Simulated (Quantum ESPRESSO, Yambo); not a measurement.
# A GW chain in Yambo: GeH (chair-type functionalised monolayer), part 3 of 3

Wanted: ground state, empty states, screening and self-energy for GeH (chair-type functionalised monolayer).

Quantum ESPRESSO 7.5 and Yambo 5.3.0; PBE and many-body steps on it, plane waves. Known limits of the many-body steps: not at the basis limit; no spin-orbit coupling.

So far. Step 3 (Bands along the symmetry lines): The gap is 1.009 eV, as in the run before at this level. Step 4 (Empty states on the mesh, 6×6×1 mesh, 92 bands): On this mesh the gap is 1.009 eV.

## Step 6: Screening and self-energy, 6×6×1 mesh, 92 bands, screening to 88.4 eV

Now the one-shot GW correction: screening in the RPA, then the self-energy of the levels asked for.

This step: G0W0 on PBE, plane waves, norm-conserving pseudopotentials.

gw1.in reads:

```
HF_and_locXC
gw0
dyson
ppa
em1d
rim_cut
rim_w
RandQpts= 3000000
RandGvec= 100 RL
CUTGeo= "slab z"
RandGvecW= 9 RL
EXXRLvcs= 116 Ry
VXCRLvcs= 464 Ry
Chimod= "HARTREE"
% BndsRnXp
 1 | 92 |
%
NGsBlkXp= 6.5 Ry
% LongDrXp
 1 | 1 | 0 |
%
% GbndRnge
 1 | 92 |
%
DysSolver= "n"
ExtendOut
PPAPntXp= 27.21138 eV
% QPkrange
 1 | 1 | 22 | 25 |
%
```

Command:

```bash
$ OMP_NUM_THREADS=2 mpirun -n 4 yambo -F gw1.in -J gw1 -C gw1 > gw1.log
```

The log of the run:

```text
 Yambo, version 5.3.0

 [02] CORE Variables Setup
 =========================

  [... cell, symmetries and grids as in the set-up ...]

  [02.05] Energies & Occupations
  ==============================

  [X] === General ===
  [X] Electronic Temperature                        :  0.000000  0.000000 [eV K]
  [X] Bosonic    Temperature                        :  0.000000  0.000000 [eV K]
  [X] Finite Temperature mode                       : no
  [X] El. density                                   :  0.18854E+24 [cm-3]
  [X] Fermi Level                                   : -2.091056 [eV]

  [X] === Gaps and Widths ===
  [X] Conduction Band Min                           :  1.009180 [eV]
  [X] Valence Band Max                              :  0.000000 [eV]
  [X] Filled Bands                                  :  23
  [X] Empty Bands                                   :   24   92
  [X] Direct Gap                                    :  1.009180 [eV]
  [X] Direct Gap localized at k                     :  1
  [X] Indirect Gap                                  :  1.009180 [eV]
  [X] Indirect Gap between kpts                     :  1  1
  [X] Last valence band width                       :  3.002854 [eV]
  [X] 1st conduction band width                     :  3.376296 [eV]

 [03] Transferred momenta grid and indexing
 ==========================================

 IBZ Q-points                                      :   7
 BZ  Q-points                                      :   36

 K/Q-points units:
 rlu = crystal or reduced units; cc = cartesian coordinates; iku = interal k-units

 Q [1]          [rlu]:  0.000000  0.000000  0.000000
 Q [2]          [rlu]: -0.10271E-16  0.16667       0.0000
 Q [3]          [rlu]: -0.20543E-16  0.33333       0.0000
 Q [4]          [rlu]:  0.30814E-16 -0.50000       0.0000
 Q [5]          [rlu]:  0.166667  0.166667  0.000000
 Q [6]          [rlu]:  0.166667  0.333333  0.000000
 Q [7]          [rlu]:  0.333333  0.333333  0.000000

 [04] Coloumb potential Random Integration (RIM)
 ===============================================

 Performing RIM of v_slab

  [04.01] RIM initialization
  ==========================

  * Diagonal components only detected *

  8 x (sBL volume)        :  0.033479 [a.u.]
  sBZ random points       :  3000000
  Points outside the sBZ  :  24000829
  RL volume               :  0.150656 [a.u.]
  Integrated volume       :  0.150651 [a.u.]

  [04.02] RIM integrals
  =====================

  Gamma point sphere radius             :  0.036908 [a.u.]
  Points outside the sphere             :  2398884
  [Int_sBZ(q=0) 1/q^2]*(Vol_sBZ)^(-1/3) =:  7.533555
                                 should be <:  7.795600

  Summary of Coulomb integrals for non-metallic bands |Q|[au] RIM/Bare

  Q [1] 0.100000E-4 0.966386 * Q [2] 0.157185 1.019270
  Q [5] 0.272252 1.030623 * Q [3] 0.314369 1.027156
  Q [6] 0.415872 1.018697 * Q [4] 0.471554 1.014887
  Q [7] 0.544504 1.011569
  Non-periodic chartesian directions : none
  Optical renormalization            :  32.12534 [au]
  Polarizability dimension           : length

 [05] Coloumb potential CutOffslab
 =================================

 Cut directionsZ
 Slab Cutoff:Z
 Symmetry test passed : yes

 [06] Dipoles
 ============

  [06.01] Setup: observables and procedures
  =========================================

 [07] Dynamic Dielectric Matrix (PPA)
 ====================================

 [WR./gw1//ndb.pp]---------------------------------------------------------------
  Brillouin Zone Q/K grids (IBZ/BZ)                :    7   36    7   36
  RL vectors                                       :   39853 [WF]
  Coulomb cutoff potential                         : slab z
  Electronic Temperature                           :  0.000000 [K]
  Bosonic    Temperature                           :  0.000000 [K]
  PPA    diel. fun.  energies                      : Perdew, Burke & Ernzerhof(X)+Perdew, Burke & Ernzerhof(C)
  wavefunctions                                    : Perdew, Burke & Ernzerhof(X)+Perdew, Burke & Ernzerhof(C)
  Global Gauge                                     : length
  X matrix size                                    :   379
  X band range                                     :    1   92
  X e/h energy range                               : -1.000000 -1.000000 [eV]
  X Time ordering                                  : R
  X Hxc Kernel                                     : HARTREE
  X Drude frequency                                :  0.000000  0.000000
  X poles                                          :  100.0000 [o/o]
  RL vectors in the sum                            :   39853
  [r,Vnl] included                                 : yes
  Field direction                                  :  0.707107E-5  0.707107E-5   0.00000
  BZ energy Double Grid                            : no
  BZ energy DbGd points                            : 0
  BZ Q point size factor                           : -1.000000
  X Optical Averaged directions                    : none

 [08] Local Exchange-Correlation + Non-Local Fock
 ================================================

 [VXC] Plane waves :  277967
 [EXS] Plane waves :   34749

 QP @ state[ 1 ] K range:  1  1
 QP @ state[ 1 ] b range:  22  25

 [xc] Functional : Perdew, Burke & Ernzerhof(X)+Perdew, Burke & Ernzerhof(C)
 [xc] LIBXC used to calculate xc functional
  PP Number of Atomic Species                      :  2
  NLCC RL compoments                               :  277967
  PP Number of Atomic Species                      :  2
  NLCC RL compoments                               :  277967

 [xc] E_xc :  -46.89983 [Ha]
      E_xc :  -93.79967 [Ry]

  Local XC kind (lXC) : Perdew, Burke & Ernzerhof(X)+Perdew, Burke & Ernzerhof(C)
  Non-Local XC kind (nlXC) : Hartree-Fock

  Corrections @ K [1] :  [eV]
 <22|nlXC|22> = -14.34808 -0.12942E-16 <22|lXC|22> = -13.05263 -0.37763E-15
 <23|nlXC|23> = -14.34812 -0.37563E-18 <23|lXC|23> = -13.05265 -0.18882E-15
 <24|nlXC|24> = -9.604012  0.94429E-18 <24|lXC|24> = -12.89363  0.37763E-15
 <25|nlXC|25> = -2.990922 -0.30396E-18 <25|lXC|25> = -5.998383  0.94408E-16

 [09] Dyson equation: Newton solver
 ==================================

  [09.01] RIM-W interpolation
  ===========================

  [WARNING] RIM-W works only for 2D semiconductors with slab cutoff
  Found compatible q grid: 2D
  q_min[ 1 ]:  0.16667      0.60464E-11   0.0000     [rlu]
   0.166667  0.083333  0.000000 [iku]
  q_min[ 2 ]:  0.39962E-11  0.16667       0.0000     [rlu]
  -0.73130E-12  0.16667       0.0000     [iku]
  G-vectors :   9
  G-vectors loaded:   63
  Number of interpolated frequencies:  2

  Evaluating coefficients q = 0
  Evaluating coefficients q = 0

  [09.02] RIM-W integrals
  =======================

  8 x (sBL volume)        :  0.033479 [a.u.]
  sBZ random points       :  3000000
  Points outside the sBZ  :  24000829
  RL volume               :  0.150656 [a.u.]
  Integrated volume       :  0.150651 [a.u.]

  [09.03] RIM integrals
  =====================

  Comparison between head Wc = W - v averages: < Wc > [au] RIM-W/RIM

   < -Wc [Q = 1] > 0.347690E-1 0.767457E-4 * < -Wc [Q = 2] > 0.003591 0.003417
   < -Wc [Q = 3] > 0.598839E-3 0.582594E-3 * < -Wc [Q = 4] > 0.194841E-3 0.191925E-3
   < -Wc [Q = 5] > 0.897819E-3 0.870865E-3 * < -Wc [Q = 6] > 0.283227E-3 0.279293E-3
   < -Wc [Q = 7] > 0.133574E-3 0.132600E-3

  Comparison between head Wc = W - v averages: < Wc > [au] RIM-W/RIM

   < -Wc [G = 1,G`=0] > 0.347690E-1 0.767457E-4 * < -Wc [G = 2,G`=0] >-0.001725 0.000000
   < -Wc [G = 3,G`=0] >-0.001725 0.000000 * < -Wc [G = 4,G`=0] > 0.118064E-3  0.00000
   < -Wc [G = 5,G`=0] > 0.118051E-3  0.00000 * < -Wc [G = 6,G`=0] >-0.301881E-4  0.00000
   < -Wc [G = 7,G`=0] >-0.301746E-4  0.00000 * < -Wc [G = 8,G`=0] > 0.261163E-6  0.00000
   < -Wc [G = 9,G`=0] > 0.259950E-6  0.00000

 [10] G0W0 (W PPA)
 =================

 [  GW  ] Bands range     :    1   92
 [GW/PPA] G damping       :  0.100000 [eV]

 QP @ state[ 1 ] K range:  1  1
 QP @ state[ 1 ] b range:  22  25

  Sc/G bands                                       :    1   92
  Sc/G damping                                     :  0.100000 ev
  Sc bands terminator                              : no
  Sx RL components                                 :   34749

  QP @ state[ 1 ] K range                          :  1  1
  QP @ state[ 1 ] b range                          :  22  25
  GF energies kind                                 : Perdew, Burke & Ernzerhof(X)+Perdew, Burke & Ernzerhof(C)
  GF WF`s kind                                     : Perdew, Burke & Ernzerhof(X)+Perdew, Burke & Ernzerhof(C)
  Xs energies kind                                 : Perdew, Burke & Ernzerhof(X)+Perdew, Burke & Ernzerhof(C)
  Xs WF`s kind                                     : Perdew, Burke & Ernzerhof(X)+Perdew, Burke & Ernzerhof(C)

 [14] Game Over & Game summary
```

This step gave:

```
G0W0 gap on the points computed              : 2.126 eV
starting gap on the mesh                     : 1.009 eV
k of the valence top                         : 0, 0, 0
k of the conduction bottom                   : 0, 0, 0
least direct G0W0 gap on the computed points : 2.126 eV
Z at the valence top                         : 0.7168
Z at the conduction bottom                   : 0.7167
```

The gap on the mesh goes from 1.01 eV to 2.13 eV, a correction of +1.12 eV.

Limits: finite bands, cutoff and mesh; no spin-orbit coupling. v1 is the top filled band, c1 the lowest empty one. The levels before and after the correction (eV, zero at the valence-band top of each column):

```
           conduction bottom  valence top
Kohn-Sham               1.01         0.00
     G0W0               2.13         0.00
```

```
             level  energy (eV)
Kohn-Sham  Γ v2-v1        0.000
Kohn-Sham     Γ c1        1.009
Kohn-Sham     Γ c2        3.865
     G0W0  Γ v2-v1        0.000
     G0W0     Γ c1        2.126
     G0W0     Γ c2        4.684
```

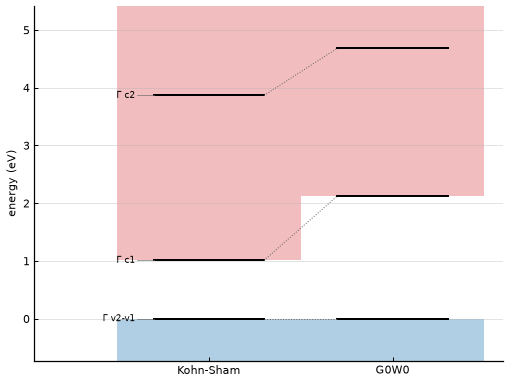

Levels before and after the correction. Shaded: valence and conduction bands.

## Step 7: Where the time went

Times are wall times on the hardware named with each run, good to a factor of about two.

```
                          step     time  memory (GiB)
                  ground state     45 s           2.1
bands along the symmetry lines     20 s           1.8
      empty states on the mesh     34 s           1.7
```

## Step 8: Outcome

- PBE gap: 1.01 eV, direct
- G0W0 gap on the mesh: 2.13 eV
- GW settings: 6×6×1 mesh, 92 bands, screening to 88.4 eV, Godby-Needs plasmon pole
- known limits: not at the basis limit; no spin-orbit coupling

In words: G0W0 moves the gap on the mesh from 1.01 eV to 2.13 eV (+1.12 eV), with Z of 0.72 and 0.72 at the edges. Only 1 of the mesh's irreducible points was corrected, so a valley elsewhere could overtake. The dearest step here is «screening and self-energy». Bands and cutoff are finite, so the gap is not at the basis limit. The miss can reach some tenths of an eV and take either sign; the mesh is an error of its own. In the G0W0 run levels were corrected at 1 k point alone, so a gap called «on the mesh» is the least over those, and an edge elsewhere would be missed. The many-body steps are scalar-relativistic: spin-orbit coupling is not in them.

[Paths, hosts, dates, memory and timing lines, banners, echoed tables and standing remarks are left out of the program output.]

[Logs are printed without paths, hosts, clocks, repeated set-up lines and the standing remarks that a program may print on its own settings, such as how far it seeks lower states.]

[Runs of the session that timed out or met a known fault of the program may be left out.]

[Hosts, paths, dates, database ids (printed as entryN), source tags and the programs' standing remarks are cut or masked in the printed files.]
